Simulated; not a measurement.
**CF3 (trifluoromethyl radical) at UCAM-B3LYP/STO-3G**

What is the electronic atomisation energy of CF3 (trifluoromethyl radical) at UCAM-B3LYP/STO-3G? 

The results are computed with an electronic-structure code.

31 further runs of the same task are left out: 6 that didn't finish, 25 set aside as unsound or not needed.

## (1) Starting point

CF3: 4 atoms, total charge 0, spin state doublet. As SMILES, `F[C](F)F`. Geometry: relaxed at PBE0-D4/def2-TZVP.

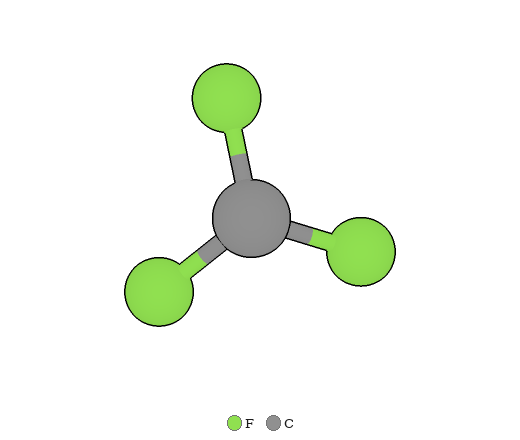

The structure, seen from a chosen angle (fluorine green, carbon grey).

## (2) The energy at UCAM-B3LYP/STO-3G

Input file molecule.yaml:

```yaml
crystal:
  periodic: [false, false, false]
  atoms:
    - {symbol: F, position_ang: [-1.227500, 0.024900, 0.265400]}
    - {symbol: C, position_ang: [-0.039500, -0.059500, -0.286700]}
    - {symbol: F, position_ang: [0.658900, -1.044900, 0.227300]}
    - {symbol: F, position_ang: [0.608100, 1.079500, -0.205900]}
basis:
  gaussian:
    orbitals: STO-3G
magnetization:
  spin_polarized: true
  initial_magnetization: 1
hamiltonian:
  xc: {name: CAM-B3LYP}
accuracy: high
```

On the command line:

```console
$ dft run molecule.yaml --threads 1 --pin off --max-ram 2610MiB --events-out events.jsonl --progress --plain --runs-dir runs
```

The log of the run:

```text
Warning: RAYON_NUM_THREADS=1 ignored (pool sized by the plan → 1); use --threads N
Functional definition: CAM-B3LYP
  name "CAM-B3LYP"
  parameter alpha = 0.19
  parameter beta = 0.46
  parameter omega = 0.33/bohr
  parameter ac = 0.81
  exchange = (1 - alpha - beta)*b88_x + beta*b88_x_sr(omega) + alpha*exact_x + beta*exact_x_lr(omega)
  correlation = (1 - ac)*vwn5_c + ac*lyp_c
366 factors; integrals over basis functions are off by at most 4.2e-8 eV
152 factors; integrals over basis functions are off by at most 5.9e-10 eV
mean field evaluation 1: about -9049.1741 eV, gradient 1.6e1 eV
mean field evaluation 2: about -9050.2122 eV, gradient 1.2e1 eV
mean field evaluation 4: about -9050.9494 eV, gradient 1.5e-1 eV
mean field evaluation 8: about -9050.9542 eV, gradient 8.8e-4 eV
mean field evaluation 16: about -9050.9542 eV, gradient 1.4e-7 eV
mean field -9050.95424625 eV, -332.6164335924 hartree, gradient 7.0e-8 eV, S^2 0.751326; 0 other end points of the search recorded, 0 dependent functions left out
reference -9050.95425348 eV, -332.6164338582 hartree; 17, 16 occupied and 3, 4 virtual orbitals, 366 factors
Total energy: -9050.95425348 eV, -332.6164338582 hartree
```

Run time: 2 s. Hardware: 1 thread of Arm Neoverse V2, shared host; peak memory 0.12 GiB.

## (3) The C atom

Input file in.yaml:

```yaml
crystal:
  periodic: [false, false, false]
  atoms:
    - {symbol: C, position_ang: [0.000000, 0.000000, 0.000000]}
basis:
  gaussian: {orbitals: STO-3G}
magnetization: {spin_polarized: true, initial_magnetization: 2}
accuracy: high
hamiltonian: {xc: {name: CAM-B3LYP}}
```

On the command line:

```console
$ dft run in.yaml --threads 1 --pin off --max-ram 2610MiB --events-out events.jsonl --progress --plain --runs-dir runs
```

The log of the run:

```text
Warning: RAYON_NUM_THREADS=1 ignored (pool sized by the plan → 1); use --threads N
[... 8 set-up lines as earlier in the session ...]
15 factors; integrals over basis functions are off by at most 9.8e-10 eV
15 factors; integrals over basis functions are off by at most 3.6e-10 eV
mean field evaluation 1: about -1015.7381 eV, gradient 8.4e-13 eV
mean field evaluation 2: about -1015.7382 eV, gradient 4.1e-12 eV
mean field -1015.73822725 eV, -37.3276913595 hartree, gradient 0.0e0 eV, S^2 2.000000; 0 other end points of the search recorded, 0 dependent functions left out
reference -1015.73823360 eV, -37.3276915925 hartree; 4, 2 occupied and 1, 3 virtual orbitals, 15 factors
Total energy: -1015.73823360 eV, -37.3276915925 hartree
```

Wall time 0.18 s (1 thread of Arm Neoverse V2, shared host).

## (4) The F atom

Input file molecule.yaml:

```yaml
basis:
  gaussian: {orbitals: STO-3G}
crystal:
  periodic: [false, false, false]
  atoms:
    - symbol: F
      position_ang: [0.000000, 0.000000, 0.000000]
magnetization: {spin_polarized: true, initial_magnetization: 1}
hamiltonian: {xc: {name: CAM-B3LYP}}
accuracy: high
```

Run the same way, it converges to -98.23985 Eh (log not shown).

## (5) What came out

Level: UCAM-B3LYP/STO-3G.

| quantity | value |
| --- | --- |
| molecule: total energy | -332.61643 Eh |
| molecule: ⟨S²⟩ | 0.751 |
| C atom: total energy | -37.32769 Eh |
| C atom: ⟨S²⟩ | 2.000 |
| F atom: total energy | -98.23985 Eh |
| F atom: ⟨S²⟩ | 0.750 |
| electronic atomisation energy | 15.488 eV |

In words: Taking the molecule apart into free atoms costs 15.49 eV (1494 kJ/mol), before zero-point energy and without spin-orbit coupling. In a minimal basis such a difference can be off by several eV, whatever the method.
